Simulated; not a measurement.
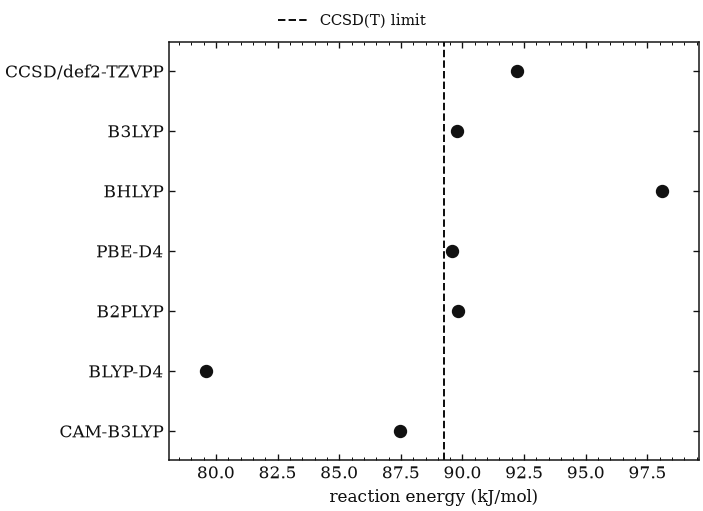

Electronic reaction energy of MgHBr ([MgH][Br]) + CH₄O (CO) → CH₄MgO (C[O][MgH]) + HBr (Br) (SMILES in brackets) at several levels (functionals in def2-TZVPP unless a basis is named), isolated molecules at PBE0-D4 triple-zeta geometries, minima by their frequencies, no zero-point or thermal terms. The line is frozen-core CCSD(T) at the basis limit (MP2 extrapolated from triple and quadruple zeta, plus CCSD(T) less MP2 in a smaller set). B2PLYP holds a correlation term that converges slowly with the basis, so part of the distance to the limit is basis error. No dispersion term is added to B3LYP, BHLYP, B2PLYP and CAM-B3LYP. The distance of CCSD/def2-TZVPP to the limit includes basis error.

Which level comes closest to the line (CCSD(T) limit), and which misses most?

Closest PBE-D4 (89.6 kJ/mol), against 89.2 kJ/mol; farthest BLYP-D4 (79.6 kJ/mol).

Give the values.

```tsv
level	kJ/mol	less CCSD(T) limit
CCSD/def2-TZVPP	92.2	3.0
B3LYP	89.8	0.5
BHLYP	98.1	8.9
PBE-D4	89.6	0.3
B2PLYP	89.8	0.6
BLYP-D4	79.6	−9.7
CAM-B3LYP	87.4	−1.8
CCSD(T) limit	89.2	0.0
```

Note: no scalar relativity up to krypton; outer-core shells are correlated without core-valence functions, which makes the correlated values less sure.
